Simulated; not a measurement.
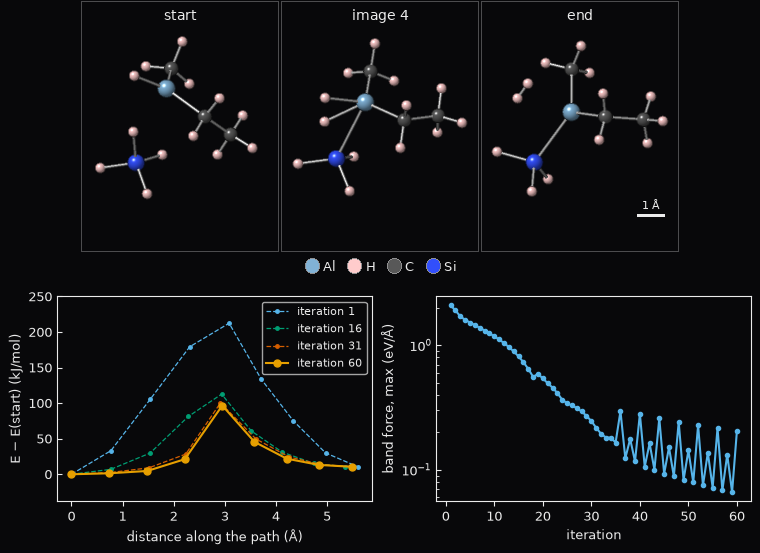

A nudged-elastic-band calculation for C3H13AlSi. Images are numbered from 0 (start) to 8 (end). The plot follows the band through its iterations. A ball-and-stick model, seen at a tilt.

These are results of RKS PBE-D4/6-31G*, not measurements. Set-up: 7 movable images; climbing image; force threshold 0.03 eV/Å; iteration limit 60; optimiser L-BFGS; largest step 0.02 Å; starting path through a guess of the saddle point.

How did the profile develop, and is the result final?

Answer. The result isn't final. The band hadn't converged when the run stopped after 60 iterations. The largest component of the band force went from 2.1 to 0.21 eV/Å. The barrier read from it is provisional, though the highest image hardly moved in the last two iterations. The step length is far from the usual. The first iteration put the highest image at 212.4 kJ/mol. Forward barrier 96.7 kJ/mol, backward barrier 86.1 kJ/mol, with image 4 at the top; the reaction energy is +10.6 kJ/mol.

Cost: 11 min on 4 threads of Arm Neoverse V1, on a shared host, peak memory 0.18 GiB.
